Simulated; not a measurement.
System: C2H6BrSi2 (charge +1).

The calculation's input:

```
crystal:
  periodic: [false, false, false]
  atoms:
    - symbol: C
      position_ang: [-0.836242, -0.119947, 0.559158]
    - symbol: C
      position_ang: [1.573920, 0.606324, -0.357001]
    - symbol: Br
      position_ang: [1.550119, -1.157863, 2.097997]
    - symbol: Si
      position_ang: [0.594786, 0.924698, 1.235736]
    - symbol: Si
      position_ang: [0.650338, -1.040194, -0.175763]
    - symbol: H
      position_ang: [-1.502867, -0.641756, 1.259153]
    - symbol: H
      position_ang: [-1.428254, 0.413652, -0.206660]
    - symbol: H
      position_ang: [0.654764, 2.000045, 2.246017]
    - symbol: H
      position_ang: [1.208793, 1.208311, -1.209049]
    - symbol: H
      position_ang: [2.671973, 0.616258, -0.327783]
    - symbol: H
      position_ang: [0.777412, -2.337433, -0.869772]
basis:
  gaussian: {orbitals: def2-SVPD}
total_charge: 1
hamiltonian: {xc: pbe0}
output: {forces: true, orbitals: {seedname: orbitals}}
```

Run with:

```sh
dft run input.yaml --threads 2 --pin off --max-ram 4350MiB --events-out events.jsonl --progress --plain --runs-dir runs
```

Geometry: B3LYP-D3(BJ)/def2-SVP.

Method: isolated molecule in a Gaussian basis; Kohn-Sham density functional theory, functional PBE0.

> What will maps of the electron density and electron localisation function show?

C–H (1.10 Å): ρ at the midpoint is about 1.9 e/Å³; the ELF climbs to about 1 towards the hydrogen, as it does in any bond to H: an ordinary covalent bond to hydrogen.

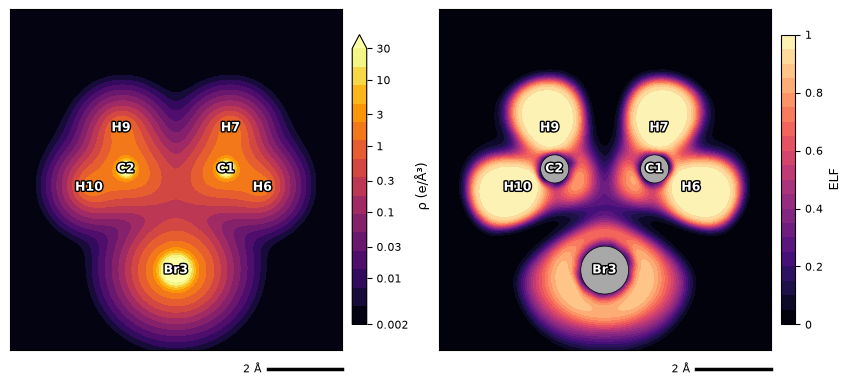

Computed electron density and electron localisation function on the plane of atoms H9, C2 and H10, in this order. Grey discs cover the atomic cores in the ELF map. 

The run behind this (11 atoms in its input) took 9.3 s of wall time on 2 threads of AMD EPYC 7R43 (Zen 3). The host was shared, and the program was a development build.
